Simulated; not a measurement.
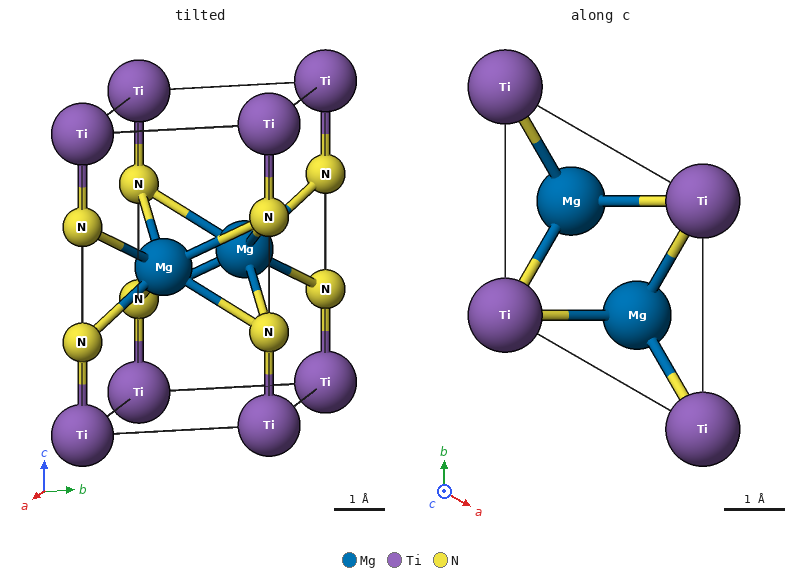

A ball-and-stick rendering, viewed slightly off an axis and along the c axis. The conventional unit cell is drawn as a box. Cell: a = 3.85 Å, b = 3.85 Å, c = 6.24 Å, α = 90.00°, β = 90.00°, γ = 120.00°.

Origin of the cell: a random cell made by a generator, so it need not be a real form of the compound. Earlier steps of the study may have refined or changed the cell and positions. It was the input of a calculation with the program.

Question: Describe the arrangement of the atoms.

Answer: The solid is Mg2TiN2. Space group P6/mmm (No. 191), lattice primitive hexagonal. One cell contains 2 Mg, 1 Ti, 2 N, 5 atoms in all. Each Ti has two N in a linear arrangement at about 1.9 Å. Each N has six Mg and one Ti (about 2.5 Å to Mg, 1.9 Å to Ti). The bonds build a three-dimensional framework.

Level of theory: DFT PBE, scalar-relativistic, plane waves, PAW. Settings were a cutoff energy of 420 eV, k-point mesh 12×12×6, Gaussian smearing of 0.1 eV, no spin polarisation.

Question: What is the band gap, if any?

Answer: A metal: bands cross the Fermi level.

Question: Predict the Bader charges.

Answer: Mg +1.46 e; Ti +1.08 e; N -2.01 e.

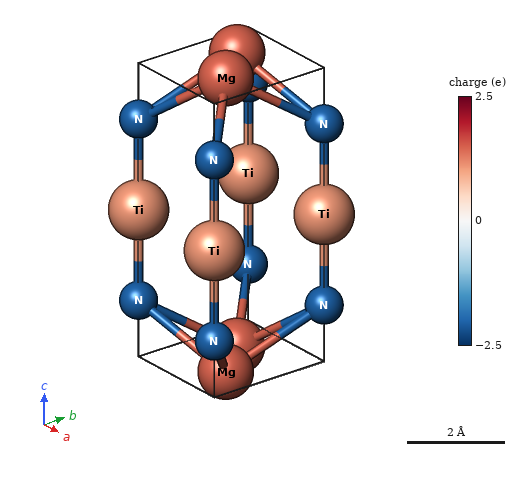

The atoms coloured by those charges. The run's cell of 5 atoms is drawn, so axes and origin can differ from the first picture.

Question: Is this the optimised geometry for these settings?

Answer: Yes. All forces vanish to within 0.01 eV/Å. The pressure is 0.0 GPa, close to zero.

The PBE single point behind this (5 atoms in its input) took 37 s of wall time on one thread of AMD EPYC 9R45 (Zen 5), with a peak memory of 0.54 GiB. The command was `dft run input.yaml --threads 1 --pin off --max-ram 2560MiB --backend cpu --events-out ev --progress --plain --runs-dir out`. The host was shared, so the time is rough. The program was a development build.
